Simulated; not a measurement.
System: CF₂OSi.

```xyz
5

C     0.7495   -1.0634   -0.7953
F     0.5152    0.7360    1.4454
F    -1.5166   -0.6830    0.9468
O     1.1612   -1.2879   -1.8323
Si   -0.5383    0.4173    0.2372
```

Geometry: r2SCAN-D4/def2-SVP.

All numbers below come from an electronic-structure code, isolated molecule in a Gaussian basis; Kohn-Sham density functional theory, functional PBE0.

### Predict the electron density and electron localisation function between the atoms.

Si–F (1.63 Å): ρ at the midpoint is about 1.1 e/Å³; the ELF peaks at about 0.85 in the valence shell of F, 0.6 Å from its nucleus, and is about 0.55 at the midpoint.

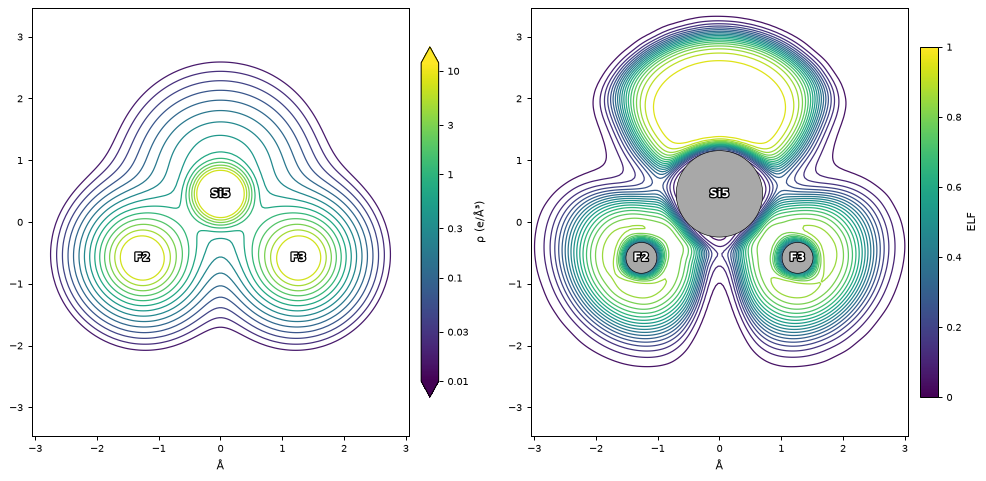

Computed electron density and electron localisation function on the plane of atoms F2, Si5 and F3, in this order. Grey discs cover the atomic cores in the ELF map. 

Timing: the run behind this (5 atoms in its input) took 7.5 s of wall time on one thread of Arm Neoverse V1. The host was shared with other jobs. The program was a development build.
